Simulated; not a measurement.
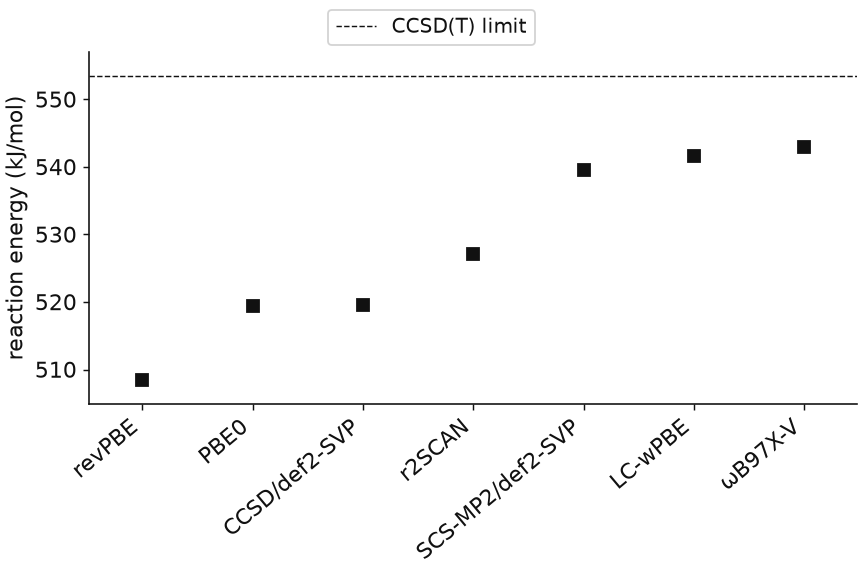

Electronic reaction energy of GaH₂O₂F ([OH][Ga]([OH])[F]) → F ([F]) [doublet] + GaH₂O₂ ([OH][Ga][OH]) [doublet] (SMILES in brackets) at several levels (functionals in def2-TZVPP unless a basis is named), isolated molecules at PBE0-D4 triple-zeta geometries, minima by their frequencies, no zero-point or thermal terms. The line is frozen-core CCSD(T) at the basis limit (MP2 extrapolated from triple and quadruple zeta, plus CCSD(T) less MP2 in a smaller set). No dispersion term is added to revPBE, PBE0, r2SCAN and LC-wPBE. The distance of CCSD/def2-SVP and SCS-MP2/def2-SVP to the limit includes basis error. The limit lies 16.1 kJ/mol from CCSD(T)/def2-TZVPP, so the line itself is uncertain by a part of that.

**What range do the values span, the line included?**

From 508.5 kJ/mol (revPBE) to 553.5 kJ/mol (CCSD(T) limit).

**What do zero-point energy and temperature add?**

Zero-point change −8.8 kJ/mol; at 298.15 K and 1 bar the CCSD(T) limit plus thermal terms gives an enthalpy of reaction of 548.1 and a free energy of 506.5 kJ/mol (harmonic PBE0-D4 modes, ideal gas).

Note: no scalar relativity up to krypton; outer-core shells are correlated without core-valence functions, which makes the correlated values less sure.
